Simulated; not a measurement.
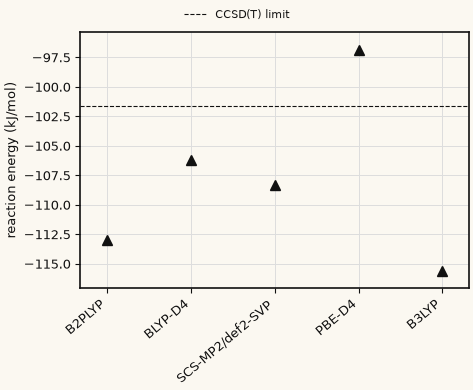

Electronic reaction energy of C₂H₈SSi (CC[SiH2]S) + H₂O (O) → SiH₄SO (O[SiH2]S) + C₂H₆ (CC) (SMILES in brackets) at several levels (functionals in def2-TZVPP unless a basis is named), isolated molecules at PBE0-D4 triple-zeta geometries, minima by their frequencies, no zero-point or thermal terms. The line is frozen-core CCSD(T) at the basis limit (MP2 extrapolated from triple and quadruple zeta, plus CCSD(T) less MP2 in a smaller set). B2PLYP holds a correlation term that converges slowly with the basis, so part of the distance to the limit is basis error. No dispersion term is added to B2PLYP and B3LYP. The distance of SCS-MP2/def2-SVP to the limit includes basis error.

Q: What range do the values span, the line included?

A: From −115.6 kJ/mol (B3LYP) to −96.8 kJ/mol (PBE-D4).

Q: Give the values.

A:
```tsv
level	kJ/mol	less CCSD(T) limit
B2PLYP	−113.0	−11.3
BLYP-D4	−106.2	−4.6
SCS-MP2/def2-SVP	−108.3	−6.7
PBE-D4	−96.8	4.8
B3LYP	−115.6	−13.9
CCSD(T) limit	−101.6	0.0
```

Known limits of this run: one conformer of each flexible molecule.
